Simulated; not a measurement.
# SbAsF2: from a guess to a relaxed structure, part 3 of 3

Where does this trial cell of SbAsF2 go when cell and atoms are let free?

DFT PBE, scalar-relativistic, plane waves, PAW. The steps go on from the part before.

### Step 4. Full relaxation

The end of the coarse run is made exact in the group found at a tolerance of 0.06 Å and reduced to its primitive cell.

input.yaml reads:

```yaml
crystal:
  lattice:
    - [-2.004564812, 2.004564812, 3.9619436936]
    - [2.004564812, -2.004564812, 3.9619436936]
    - [2.004564812, 2.004564812, -3.9619436936]
  atoms:
    - { symbol: Sb, position: [0.0, 0.0, 0.0] }
    - { symbol: As, position: [0.5, 0.5, 0.0] }
    - { symbol: F, position: [0.75, 0.25, 0.5] }
    - { symbol: F, position: [0.25, 0.75, 0.5] }
basis:
  ecutwfc: 420
kpoints:
  mp_grid: { grid: [16, 16, 16] }
hamiltonian:
  xc: pbe
scf:
  occupations: { method: gaussian, width: 0.1 }
output:
  forces: true
  stress: true
  eigenvalues: true
  write_density: true
  write_potential: true
  elf: true
  volumetric_format: npy
relax:
  adjacent_minimum: "off"
  f_tol: 0.01
  max_steps: 80
  cell: { stress_tol: 0.05 }
```

On the command line:

```sh
dft run input.yaml --threads 1 --pin off --max-ram 2560MiB --backend cpu --events-out ev --progress --plain --runs-dir out
```

Log:

```text
Warning: RAYON_NUM_THREADS=1 ignored (pool sized by the plan → 1); use --threads N
Engine: dft, aarch64-unknown-linux-gnu
Pseudopotentials: kind: paw
Pseudopotential: Sb, paw, valence charge 15, recommended cutoff 420 eV (normal), Sb.paw
Pseudopotential: As, paw, valence charge 15, recommended cutoff 420 eV (normal), As.paw
Pseudopotential: F, paw, valence charge 7, recommended cutoff 420 eV (normal), F.paw
Functional definition: PBE
  parameter kappa = 0.804
  parameter beta = 0.06672455060314922
  exchange = pbe_x(kappa = kappa, mu = beta*pi^2/3)
  correlation = pbe_c(beta = beta)
Crystal: 4 atoms, lattice volume = 63.681 Å³
Basis set: ecut = 420 eV, 1249 PW (Γ), exchange–correlation on 72×72×72 points (8 copies of the dense FFT grid, shifted against one another)
Bands: 27, of which v1, the nominal top of the filled ones, is band 22 counted from 1 (21 counted from 0)
Symmetry: 16 space group operations
Space group: I4/mmm (ITA 139), of the structure as read, at distance tolerance 4.0e-5 Å
k-points: 349 of 4096
Non-local potential: Sb, projectors of the file, l = 0: 2, l = 1: 2, l = 2: 2, l = 3: 2
Non-local potential: As, projectors of the file, l = 0: 2, l = 1: 2, l = 2: 3, l = 3: 1
Non-local potential: F, projectors of the file, l = 0: 2, l = 1: 2, l = 2: 1
PAW form: soft (Blöchl's): semilocal exchange-correlation on the pseudo side does not see the compensation charge
PAW one-centre angular grid: Sb, 590 points (default); XC on 64 Gauss nodes
PAW one-centre angular grid: As, 590 points (default); XC on 64 Gauss nodes
PAW one-centre angular grid: F, 110 points (default); XC on 64 Gauss nodes
Initial density: superposition of atomic densities (neutral atoms: chi_scale 0, normalization atom), corrected by the library's trained network
Initial wavefunctions: pseudopotential atomic-orbital guess
Functional: x = pbe(κ = 0.804, μ = 0.2195149727645171), c = pbe(β = 0.06672455060314922)
SCF iter   1: F=—  HF=-12954.945565 eV  |F-HF|=—  |Δ(HF+E_count)|=         —  Δρ=2.65e-3  dr2=4.68e-3  ethr=1.77e-3  ⟨swp⟩=6.3  Hψ=42291  notcnv=0
preconditioner: auto → Kerker (q_TF=auto, 2.565 Å⁻¹)  [metal: Δε(μ)=0.004 eV  Ē_g=8.705 eV  σ=0.100 eV  W_gap=0.03  n_scr=14 (ndim 8)  ℏωp=20.8 eV  f_vac=0.000  D(μ)=1.20/eV (n_scr^D=10)]
SCF iter   2: F=—  HF=-12954.944884 eV  |F-HF|=—  |Δ(HF+E_count)|=   6.81e-4  Δρ=1.63e-3  dr2=1.88e-3  ethr=1.06e-5  ⟨swp⟩=2.0  Hψ=13904  notcnv=0
SCF iter   3: F=—  HF=-12954.945174 eV  |F-HF|=—  |Δ(HF+E_count)|=   2.90e-4  Δρ=4.53e-4  dr2=1.74e-4  ethr=4.28e-6  ⟨swp⟩=2.0  Hψ=16143  notcnv=0
SCF iter   4: F=—  HF=-12954.945063 eV  |F-HF|=—  |Δ(HF+E_count)|=   1.11e-4  Δρ=2.31e-4  dr2=3.26e-5  ethr=3.94e-7  ⟨swp⟩=2.0  Hψ=16904  notcnv=0
SCF iter   5: F=—  HF=-12954.945063 eV  |F-HF|=—  |Δ(HF+E_count)|=   4.20e-8  Δρ=7.42e-5  dr2=4.91e-6  ethr=7.40e-8  ⟨swp⟩=2.1  Hψ=15602  notcnv=0
SCF iter   6: F=—  HF=-12954.945064 eV  |F-HF|=—  |Δ(HF+E_count)|=   6.19e-7  Δρ=3.43e-5  dr2=7.29e-7  ethr=1.12e-8  ⟨swp⟩=2.0  Hψ=16816  notcnv=0
SCF iter   7: F=-12954.945064 eV  HF=-12954.945064 eV  |F-HF|=1.43e-8  |Δ(HF+E_count)|=   1.42e-7  Δρ=9.50e-6  dr2=9.27e-8  ethr=2.27e-10  ⟨swp⟩=8.3  Hψ=65204  notcnv=0
SCF 1 converged in 7 iterations: F = -12954.945064 eV  dr2 = 9.27e-8
relax step   1: F+E_penalty+E_count = -12954.94506389 eV  Δ(F+E_penalty+E_count) = +0.000e0 eV  max|allowed force component| = 1.518e-18 eV/Å  Δτ_max = 0.0000 Å  P = -0.418 GPa  Ω = 63.681 Å³  (7 SCF iters, dr2 threshold 1.00e-7 eV, accepted)
Crystal: 4 atoms, lattice volume = 63.054 Å³
Initial density: handed on by an earlier stage of this run
Initial wavefunctions: those handed on with the density
iter 1 solved again at ethr=6.01e-6 eV; its pass at ethr=3.10e-3 eV (dr2=2.64e-3 eV) is discarded
SCF iter   1: F=—  HF=-12954.946694 eV  |F-HF|=—  |Δ(HF+E_count)|=         —  Δρ=1.71e-3  dr2=2.42e-3  ethr=6.01e-6  ⟨swp⟩=2.0  Hψ=52013  notcnv=0
preconditioner: auto → Kerker (q_TF=auto, 2.569 Å⁻¹)  [metal: Δε(μ)=0.008 eV  Ē_g=11.674 eV  σ=0.100 eV  W_gap=0.05  n_scr=14 (ndim 8)  ℏωp=22.9 eV  f_vac=0.000  D(μ)=1.15/eV (n_scr^D=10)]
SCF iter   2: F=—  HF=-12954.946351 eV  |F-HF|=—  |Δ(HF+E_count)|=   3.43e-4  Δρ=8.72e-4  dr2=8.96e-4  ethr=5.51e-6  ⟨swp⟩=1.0  Hψ=9423  notcnv=0
SCF iter   3: F=—  HF=-12954.946111 eV  |F-HF|=—  |Δ(HF+E_count)|=   2.39e-4  Δρ=2.23e-4  dr2=9.60e-5  ethr=2.04e-6  ⟨swp⟩=1.6  Hψ=10133  notcnv=0
SCF iter   4: F=—  HF=-12954.946081 eV  |F-HF|=—  |Δ(HF+E_count)|=   3.07e-5  Δρ=8.93e-5  dr2=6.93e-6  ethr=2.18e-7  ⟨swp⟩=2.0  Hψ=17123  notcnv=0
SCF iter   5: F=—  HF=-12954.946079 eV  |F-HF|=—  |Δ(HF+E_count)|=   2.13e-6  Δρ=4.82e-5  dr2=1.91e-6  ethr=1.57e-8  ⟨swp⟩=2.0  Hψ=15658  notcnv=0
SCF iter   6: F=-12954.946079 eV  HF=-12954.946078 eV  |F-HF|=7.33e-8  |Δ(HF+E_count)|=   6.79e-8  Δρ=1.34e-5  dr2=1.37e-7  ethr=9.09e-10  ⟨swp⟩=6.3  Hψ=63120  notcnv=0
the search or the solves at the SCF's close seem to have found levels that the self-consistency loop had missed (the run counts 1). By its estimate they hold under 1e-12 electrons; where the run keeps them, the occupations were computed again with them
SCF 2 converged in 6 iterations: F = -12954.946079 eV  dr2 = 1.37e-7
relax step   2: F+E_penalty+E_count = -12954.94607857 eV  Δ(F+E_penalty+E_count) = -1.015e-3 eV  max|allowed force component| = 2.385e-18 eV/Å  Δτ_max = 0.0000 Å  P = +0.542 GPa  Ω = 63.054 Å³  energy of the carried Pulay correction = +1.614e-3 eV  (6 SCF iters, dr2 threshold 4.00e-7 eV, rejected (line search))
Crystal: 4 atoms, lattice volume = 63.407 Å³
iter 1 solved again at ethr=1.55e-6 eV; its pass at ethr=3.10e-3 eV (dr2=6.83e-4 eV) is discarded
SCF iter   1: F=—  HF=-12954.946946 eV  |F-HF|=—  |Δ(HF+E_count)|=         —  Δρ=9.63e-4  dr2=7.72e-4  ethr=1.55e-6  ⟨swp⟩=2.0  Hψ=47811  notcnv=0
preconditioner: auto → Kerker (q_TF=auto, 2.567 Å⁻¹)  [metal: Δε(μ)=0.005 eV  Ē_g=11.666 eV  σ=0.100 eV  W_gap=0.03  n_scr=14 (ndim 8)  ℏωp=22.8 eV  f_vac=0.000  D(μ)=1.16/eV (n_scr^D=10)]
SCF iter   2: F=—  HF=-12954.946837 eV  |F-HF|=—  |Δ(HF+E_count)|=   1.09e-4  Δρ=4.79e-4  dr2=2.73e-4  ethr=1.55e-6  ⟨swp⟩=1.0  Hψ=9423  notcnv=0
SCF iter   3: F=—  HF=-12954.946762 eV  |F-HF|=—  |Δ(HF+E_count)|=   7.46e-5  Δρ=1.44e-4  dr2=3.58e-5  ethr=6.20e-7  ⟨swp⟩=1.3  Hψ=9578  notcnv=0
SCF iter   4: F=—  HF=-12954.946749 eV  |F-HF|=—  |Δ(HF+E_count)|=   1.33e-5  Δρ=5.35e-5  dr2=2.56e-6  ethr=8.14e-8  ⟨swp⟩=2.0  Hψ=17118  notcnv=0
SCF iter   5: F=—  HF=-12954.946749 eV  |F-HF|=—  |Δ(HF+E_count)|=   3.55e-7  Δρ=2.77e-5  dr2=6.34e-7  ethr=5.83e-9  ⟨swp⟩=2.0  Hψ=15239  notcnv=0
SCF iter   6: F=—  HF=-12954.946748 eV  |F-HF|=—  |Δ(HF+E_count)|=   7.36e-8  Δρ=9.51e-6  dr2=5.12e-8  ethr=1.44e-9  ⟨swp⟩=2.0  Hψ=17127  notcnv=0
SCF iter   7: F=—  HF=-12954.946749 eV  |F-HF|=—  |Δ(HF+E_count)|=   4.29e-8  Δρ=2.14e-6  dr2=4.00e-9  ethr=1.16e-10  ⟨swp⟩=2.0  Hψ=12510  notcnv=0
SCF iter   8: F=—  HF=-12954.946749 eV  |F-HF|=—  |Δ(HF+E_count)|=   1.95e-9  Δρ=5.24e-7  dr2=1.63e-10  ethr=9.08e-12  ⟨swp⟩=2.0  Hψ=16042  notcnv=0
SCF iter   9: F=-12954.946749 eV  HF=-12954.946749 eV  |F-HF|=1.09e-11  |Δ(HF+E_count)|=  4.55e-11  Δρ=1.61e-7  dr2=1.16e-11  ethr=1.00e-12  ⟨swp⟩=6.1  Hψ=43472  notcnv=0
SCF 3 converged in 9 iterations: F = -12954.946749 eV  dr2 = 1.16e-11
relax step   3: F+E_penalty+E_count = -12954.94674853 eV  Δ(F+E_penalty+E_count) = -1.685e-3 eV  max|allowed force component| = 2.602e-18 eV/Å  Δτ_max = 0.0000 Å  P = -0.007 GPa  Ω = 63.407 Å³  energy of the carried Pulay correction = +7.029e-4 eV  (9 SCF iters, accepted)
Initial wavefunctions: pseudopotential atomic-orbital guess (no wavefunctions were taken with the density)
iter 1 solved again at ethr=6.87e-8 eV; its pass at ethr=3.10e-3 eV (dr2=3.02e-5 eV) is discarded
SCF iter   1: F=—  HF=-12954.946102 eV  |F-HF|=—  |Δ(HF+E_count)|=         —  Δρ=4.24e-5  dr2=1.61e-7  ethr=6.87e-8  ⟨swp⟩=3.1  Hψ=65872  notcnv=0
preconditioner: auto → Kerker (q_TF=auto, 2.567 Å⁻¹)  [metal: Δε(μ)=0.012 eV  Ē_g=11.656 eV  σ=0.100 eV  W_gap=0.07  n_scr=14 (ndim 8)  ℏωp=22.8 eV  f_vac=0.000  D(μ)=1.17/eV (n_scr^D=10)]
SCF iter   2: F=—  HF=-12954.946101 eV  |F-HF|=—  |Δ(HF+E_count)|=   1.10e-6  Δρ=2.01e-5  dr2=3.21e-8  ethr=3.66e-10  ⟨swp⟩=2.0  Hψ=14960  notcnv=0
SCF iter   3: F=—  HF=-12954.946101 eV  |F-HF|=—  |Δ(HF+E_count)|=   8.21e-8  Δρ=3.67e-6  dr2=2.32e-9  ethr=7.29e-11  ⟨swp⟩=2.0  Hψ=13370  notcnv=0
SCF iter   4: F=—  HF=-12954.946101 eV  |F-HF|=—  |Δ(HF+E_count)|=   3.00e-9  Δρ=2.81e-7  dr2=5.57e-11  ethr=5.26e-12  ⟨swp⟩=2.0  Hψ=13274  notcnv=0
iter 5 did not close the SCF: its close was put off for the readings that it lacked (scf_convergence_deferred on its scf_iter line)
SCF iter   5: F=-12954.946101 eV  HF=-12954.946101 eV  |F-HF|=1.27e-11  |Δ(HF+E_count)|=  1.82e-11  Δρ=1.25e-7  dr2=1.49e-11  ethr=1.00e-12  ⟨swp⟩=1.1  Hψ=9587  notcnv=0
SCF iter   6: F=-12954.946101 eV  HF=-12954.946101 eV  |F-HF|=3.64e-12  |Δ(HF+E_count)|=    0.00e0  Δρ=5.11e-8  dr2=3.39e-12  ethr=1.00e-12  ⟨swp⟩=4.0  Hψ=40149  notcnv=0
SCF 4 converged in 6 iterations: F = -12954.946101 eV  dr2 = 3.39e-12
relax step   4: F+E_penalty+E_count = -12954.94610063 eV  Δ(F+E_penalty+E_count) = +6.479e-4 eV  max|allowed force component| = 2.958e-31 eV/Å  Δτ_max = 0.0000 Å  P = -0.028 GPa  Ω = 63.407 Å³  stress off target by 4.41e-2 GPa  SCF on the basis re-selected at this cell (its energy is not comparable with the rows above)  (6 SCF iters)
basis re-selected at this cell: Δ(F+E_penalty+E_count) = +6.479e-4 eV, ΔP = -0.021 GPa vs the last step (what re-selecting the basis moved, of the pressure what is left beyond the Pulay correction that the steps carried, after the strain that the cell walked since its last selection, with what the two solves' SCF thresholds leave and, on support functions, any second-order correction that the steps lacked; it is no measure of the basis error at this ecutwfc). This SCF's stress stands 4.41e-2 GPa from its target on what of the cell is left free (relax.cell.stress_tol is 5.00e-2 GPa) and its largest allowed force component is 2.96e-31 eV/Å (relax.f_tol is 1.00e-2 eV/Å): within both
SCF converged after 6 iterations
Free energy (F): -12954.946101 eV
Harris-Foulkes:  -12954.946101 eV  (|F-HF|=3.64e-12)
Internal energy: -12954.940262 eV  (E = F + TS)
E sigma→0 (E₀):  -12954.943182 eV
Entropy (-TS):   -0.005838 eV (-1.460 meV/atom)
Fermi energy:    9.649159 eV
--- Per-component energies (eV) ---
  E_band       = -426.992343
  E_kinetic    = 717.558596
  E_local      = -3898.978247  (includes V_loc(G=0)·N_el)
  E_nonlocal   = -163.601751
  E_hartree    = 1842.120654
  E_xc         = -376.032409
  E_vxc        = -378.210820  (∫ρ·V_xc dr)
  E_paw        = -6807.413327  (= ΣΔE_a)
  E_vpaw       = -388.005528  (= ΣTr[D̂ρ^β])
  E_aug_tail   = 0.004052  (compensation charges beyond the density's cutoff)
  E_ewald      = -4268.597830
  E_smearing   = -0.005838  (= −TS)
  E_closure    = -0.000000  (closes the sum)
  Σ components = -12954.946101   (vs F -12954.946101, Δ=0.00e0)
--- Forces (eV/Å), atoms counted from 1 ---
  atom   1  Sb     0.00000000     0.00000000    -0.00000000
  atom   2  As     0.00000000     0.00000000     0.00000000
  atom   3  F      0.00000000     0.00000000     0.00000000
  atom   4  F      0.00000000     0.00000000     0.00000000
  max |Σ_I F_I| component: 4.44e-31 eV/Å
--- Stress (GPa, compression-positive) ---
       -0.044060       0.000000       0.000000
        0.000000      -0.044060       0.000000
        0.000000      -0.000000       0.005398
  P = ⅓ Tr σ = -0.0276 GPa (-0.276 kbar)
--- Band table (eV; the first three rows and the last of 349) ---
  k-point 0: bands = ["-26.8498", "-26.7872", "-26.7872", "-26.6238", "-26.6166", "-20.2675", "-20.1964", "-20.1964", "-20.0508", "-20.0504", "-13.1794", "-12.5995", "-2.7248", "3.7477", "3.9183", "4.9291", "4.9291", "5.2972", "6.2748", "6.2748", "6.7608", "6.7608", "10.3220", "11.3898", "15.3185", "15.3185", "15.9827"]
  k-point 1: bands = ["-26.8498", "-26.7872", "-26.7872", "-26.6237", "-26.6165", "-20.2672", "-20.1966", "-20.1965", "-20.0510", "-20.0502", "-13.1674", "-12.6077", "-2.6756", "3.3980", "3.9607", "4.8653", "4.9840", "5.0860", "6.2022", "6.2867", "6.9290", "7.2667", "10.3507", "11.3968", "14.4102", "15.3494", "16.1632"]
  k-point 2: bands = ["-26.8496", "-26.7873", "-26.7872", "-26.6236", "-26.6162", "-20.2664", "-20.1972", "-20.1967", "-20.0525", "-20.0485", "-13.1330", "-12.6310", "-2.5301", "2.7146", "4.0847", "4.6401", "4.6917", "5.1434", "5.9994", "6.3182", "7.2532", "8.4165", "10.4146", "11.4190", "12.8184", "15.4681", "16.6012"]
  k-point 348: bands = ["-26.8498", "-26.7871", "-26.7871", "-26.6238", "-26.6166", "-20.2671", "-20.1955", "-20.1955", "-20.0525", "-20.0502", "-13.1018", "-12.6055", "-3.3052", "3.2193", "4.0285", "4.0285", "5.6836", "6.3832", "6.3832", "6.5355", "7.2701", "8.2266", "8.2266", "12.8928", "14.4397", "15.0193", "15.0193"]
--- Relaxed structure (3 steps of the walk, 2 accepted, 1 SCFs on fresh bases) ---
  F+E_penalty+E_count = -12954.94610063 eV   max|allowed force component| = 2.958e-31 eV/Å   (the final SCF, on the basis selected at the relaxed cell)
  cell:  # Å, volume = 63.4071 Å³
    - [-1.9981579229836601, 1.9981579229836601, 3.9702567530106765]
    - [1.9981579229836601, -1.9981579229836601, 3.9702567530106765]
    - [1.9981579229836601, 1.9981579229836601, -3.9702567530106765]
  atoms:
    - { symbol: Sb, position: [-3.5212461181446716e-37, 4.245320008223458e-36, 3.940666817175365e-36] }
    - { symbol: As, position: [0.5, 0.5, 1.1786866995461043e-35] }
    - { symbol: F, position: [0.75, 0.25, 0.5] }
    - { symbol: F, position: [0.25, 0.75, 0.5] }
```

It took 2 min on 1 thread of Arm Neoverse V2, shared host; peak memory 0.73 GiB.

Relaxation path:

| step | energy from step 1 (eV/cell) | largest force component (eV/Å) | pressure (GPa) | volume (Å³) |
| --- | --- | --- | --- | --- |
| 1 | 0.0000 | 0.0000 | -0.42 | 63.68 |
| 2 | -0.0010 | 0.0000 | 0.54 | 63.05 |
| 3 | -0.0017 | 0.0000 | -0.01 | 63.41 |
| 4 | -0.0010 | 0.0000 | -0.03 | 63.41 |

Step 1 is the start. Step 4 repeats the geometry before it on a plane-wave basis chosen anew for that cell, so its energy need not be comparable with the rows above. Step 2 was tried and not accepted. The walk judges its steps with a correction for the finite basis (Pulay term) that this column leaves out, so accepted steps can climb here and lower ones be refused.

Lengths and angles in the start's conventional setting:

|  | before | after | change |
| --- | --- | --- | --- |
| a (Å) | 4.009 | 3.996 | -0.3 % |
| b (Å) | 4.009 | 3.996 | -0.3 % |
| c (Å) | 7.924 | 7.941 | +0.2 % |
| volume (Å³/atom) | 15.92 | 15.85 | -0.4 % |
| shortest distance (Å) | 2.818 | 2.817 | -0.1 % |
| space group (0.01 Å) | I4/mmm | I4/mmm | same |

Forces and stress were held to the start's 16 operations: a distortion of lower symmetry was not tested.

Axes a, b and c in the maps are those of this run's conventional cell (a, b, c = 3.996, 3.996, 7.941 Å).

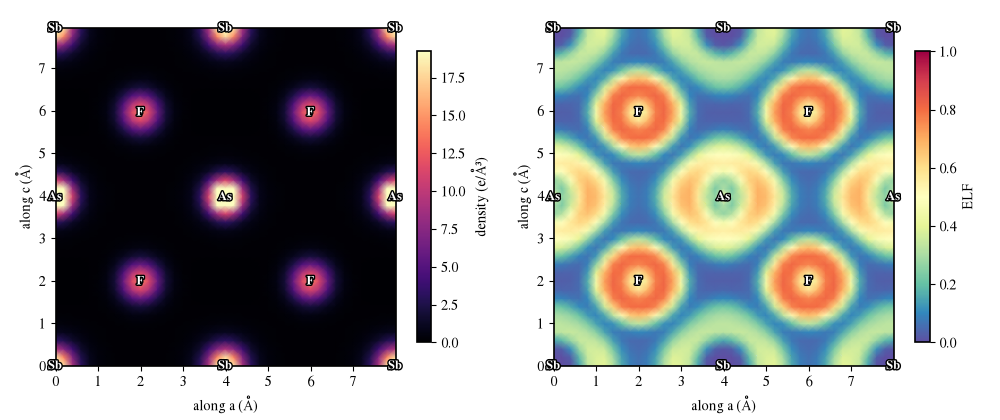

Density (left) and ELF (right) in a lattice plane of the grid's cell (edges 4.00 and 7.94 Å, at 0.000 of the third edge), which holds Sb and As and F. Only atoms in the plane are labelled; the density scale stops at 19.23 e/Å³. Both are smooth fields of the valence electrons: close to the nuclei they are not physical.

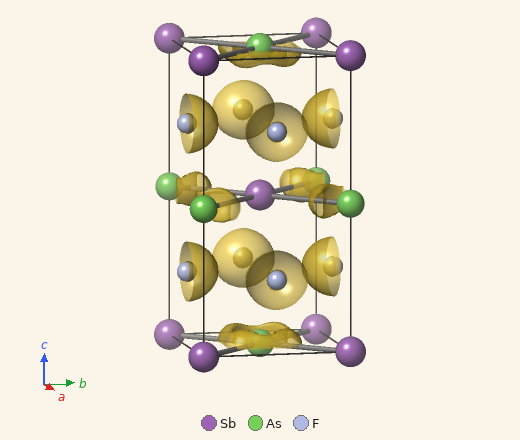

Surface of ELF = 0.67, drawn in one cell.

The highest ELF values outside the cores: 0.81 in the shell around F, 0.6 Å from F; 0.73 in the shell around As, 0.8 Å from As.

### Step 5. Changing settings: ecutwfc 350 eV, occupations.width 0.01

input.yaml reads:

```yaml
crystal:
  lattice:
    - [-1.998157923, 1.998157923, 3.970256753]
    - [1.998157923, -1.998157923, 3.970256753]
    - [1.998157923, 1.998157923, -3.970256753]
  atoms:
    - { symbol: Sb, position: [0.0, 0.0, 0.0] }
    - { symbol: As, position: [0.5, 0.5, 0.0] }
    - { symbol: F, position: [0.75, 0.25, 0.5] }
    - { symbol: F, position: [0.25, 0.75, 0.5] }
basis:
  ecutwfc: "350 eV"
kpoints:
  mp_grid: { grid: [16, 16, 16] }
hamiltonian:
  xc: pbe
scf:
  occupations: { method: gaussian, width: 0.01 }
output:
  forces: true
  eigenvalues: true
  stress: true
```

On the command line:

```sh
dft run input.yaml --threads 1 --pin off --max-ram 2560MiB --backend cpu --events-out ev --progress --plain --runs-dir out
```

Log (excerpt; [...] marks lines left out):

```text
Warning: basis.ecutwfc = 350 eV is below the records' recommended 420 eV, and the density's cutoff is lower with it unless basis.ecutrho_ratio is high enough to keep the records' density cutoff: compare with a run at a higher cutoff
Warning: RAYON_NUM_THREADS=1 ignored (pool sized by the plan → 1); use --threads N
[...]
[... 3 set-up lines as earlier in the session ...]
[...]
Entropy (-TS):   -0.000049 eV (-0.012 meV/atom)
Fermi energy:    9.657517 eV
[...]
--- Forces (eV/Å), atoms counted from 1 ---
  atom   1  Sb    -0.00000000     0.00000000    -0.00000000
  atom   2  As    -0.00000000     0.00000000     0.00000000
  atom   3  F     -0.00000000     0.00000000     0.00000000
  atom   4  F      0.00000000    -0.00000000     0.00000000
[...]
--- Stress (GPa, compression-positive) ---
       -0.057681       0.000000       0.000000
        0.000000      -0.057681      -0.000000
        0.000000      -0.000000      -0.199742
  P = ⅓ Tr σ = -0.1050 GPa (-1.050 kbar)
--- Band table (eV; the first three rows and the last of 349) ---
[... band rows left out ...]
[...]
```

Wall time 18 s (1 thread of Arm Neoverse V2, shared host); peak memory 0.58 GiB.

| run | ending | energy change | pressure (GPa) | gap (eV) | force (eV/Å) | cycles | time |
| --- | --- | --- | --- | --- | --- | --- | --- |
| step 4 | converged | 0 | 0.0 | 0.00 | 0.00 | - | 2 min |
| variant | converged | +59.9 meV/atom (σ→0) | -0.1 | 0.00 | 0.00 | 6 | 18 s |

Changing the cutoff and smearing moves the energy by +59.9 meV/atom (σ→0 values). More than one kind of setting changed, and this run alone doesn't tell their shares apart. The log warns that the cutoff is under what these potentials recommend, so the shift holds truncation error. The variant is not converged in its settings.

### Step 6. Results

The summary covers parts 1 to 3. Changes of volume or cell count from the first structure of part 1.

```
                                                              quantity                                                                      value
                                symmetry at the end (tolerance 0.05 Å)                                               space group I4/mmm (No. 139)
                                                     conventional cell  a = 3.996 Å, b = 3.996 Å, c = 7.941 Å, α = 90.00°, β = 90.00°, γ = 90.00°
                                                                volume                                                              15.85 Å³/atom
energy over the elements (uncorrected; H, N, O, F and Cl as molecules)                                                              -0.78 eV/atom
                                                       gap on the mesh                                                               none (metal)
```

What this shows: The space group I4/mmm (No. 139) is kept, and the volume per atom shrinks by 29.5 % from the first guess. A negative formation energy is needed for stability but isn't enough; other structures and compounds were not set against it here. No finished test with a distortion of lower symmetry is shown, so the end may be a saddle point. Spin-orbit coupling is left out for Sb.
